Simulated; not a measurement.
```sh
dft run in.yaml --threads 2 --pin off --events-out ev --progress --plain --max-ram 4352MiB
```

```yaml
crystal:
  periodic: [false, false, false]
  atoms:
    - {symbol: C, position_ang: [-1.392501, -1.190294, -0.383716]}
    - {symbol: B, position_ang: [-0.302371, -0.328139, -0.055521]}
    - {symbol: C, position_ang: [0.792287, 0.611161, 0.244392]}
    - {symbol: H, position_ang: [-2.216454, -1.842865, -0.630419]}
    - {symbol: H, position_ang: [0.501732, 1.539257, -0.302910]}
    - {symbol: H, position_ang: [0.856822, 0.897364, 1.299085]}
    - {symbol: H, position_ang: [1.760484, 0.313515, -0.170911]}
basis:
  gaussian: {orbitals: def2-TZVPP}
total_charge: 1
hamiltonian: {xc: {name: wB97M-V}}
```

Work out the structure from the coordinates.

The species is C₂H₄B⁺. Coordination: 1 C linear; 1 B linear; 1 C tetrahedral.

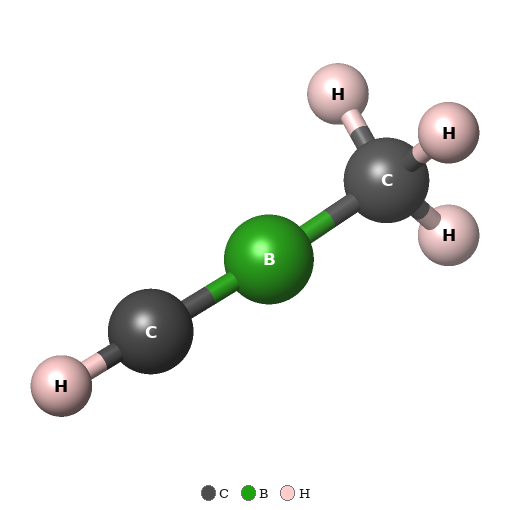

Time and hardware: the wB97M-V/def2-TZVPP run behind this (7 atoms in its input) took 14 s of wall time on 2 threads of Arm Neoverse V2. The host was shared, so the time is rough. The program was a development build.
